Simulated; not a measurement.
```sh
dft run in.yaml --threads 2 --pin off --events-out ev --progress --plain --max-ram 4352MiB
```

```yaml
crystal:
  periodic: [false, false, false]
  atoms:
    - {symbol: O, position_ang: [0.045723, 0.470877, 1.512440]}
    - {symbol: Ti, position_ang: [-0.057734, -0.034398, 0.006513]}
    - {symbol: F, position_ang: [0.835050, -1.536346, -0.374152]}
    - {symbol: F, position_ang: [-0.823039, 1.099877, -1.144801]}
basis:
  gaussian: {orbitals: def2-TZVPP}
hamiltonian: {xc: {name: B3LYP}, dispersion: d4}
```

Describe the molecule in this file.

The molecule is TiOF₂. Its SMILES string is `[O]=[Ti]([F])[F]`. Coordination: 1 Ti trigonal planar.

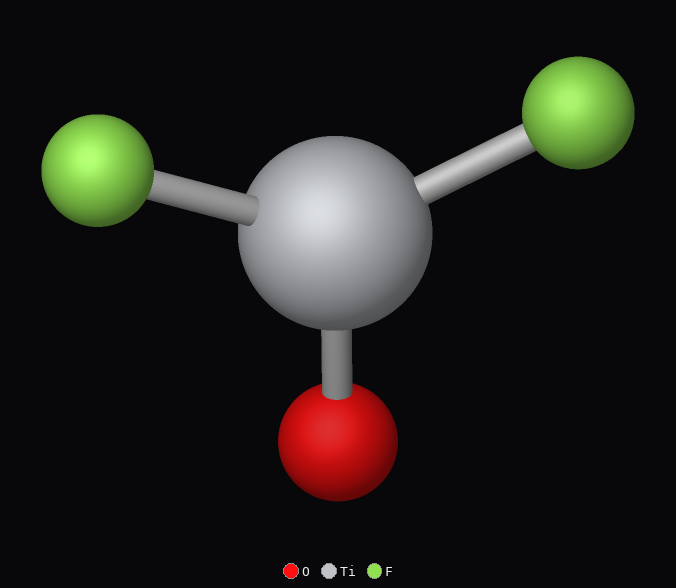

The B3LYP-D4/def2-TZVPP run behind this (4 atoms in its input) took 3 s of wall time on 2 threads of Arm Neoverse V1. The host was shared with other jobs. The program was a development build.
